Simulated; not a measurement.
# Emission and its phonon sideband, S = 42.5

A model of a colour centre with displaced harmonic modes; the modes are chosen for illustration and stand for no material. The left panel shows six vibrations and how strongly an electronic transition excites each, the right one the spectrum that follows at 400 K. The transition without any vibration lies at 7.570 eV (dashed).

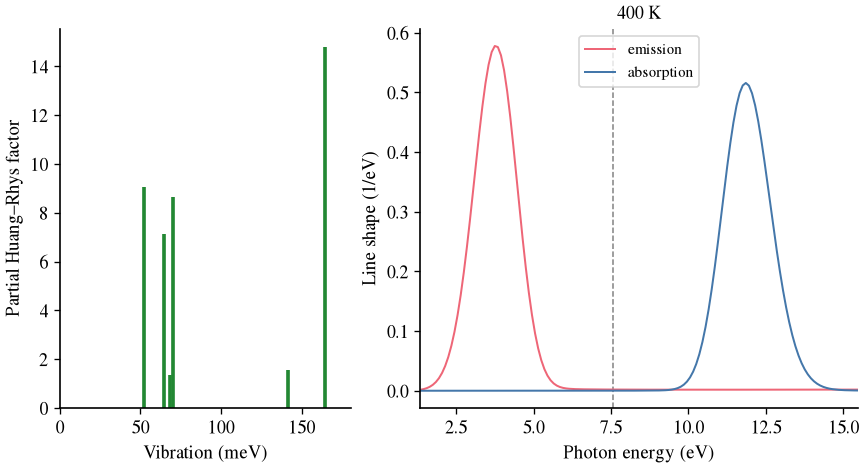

The Huang–Rhys factors add up to 42.54, the mean number of quanta that the transition leaves behind at low temperature. The mode at 164.5 meV carries the largest part of the relaxation energy, which is 4.29 eV in all. At absolute zero the zero-phonon line has a share exp(−42.54) = 3.4 × 10⁻¹⁹ of the line shape, before the factor of the photon energy that emission and absorption add, so the spectrum is all sideband. Emission peaks at 3.750 eV and absorption at 11.850 eV, on either side of the zero-phonon line.

Values given without a source come from calculations.

Run time: 1.2 s on 1 thread of Arm Neoverse N1, shared host (sum-sidebands (post-processing)).
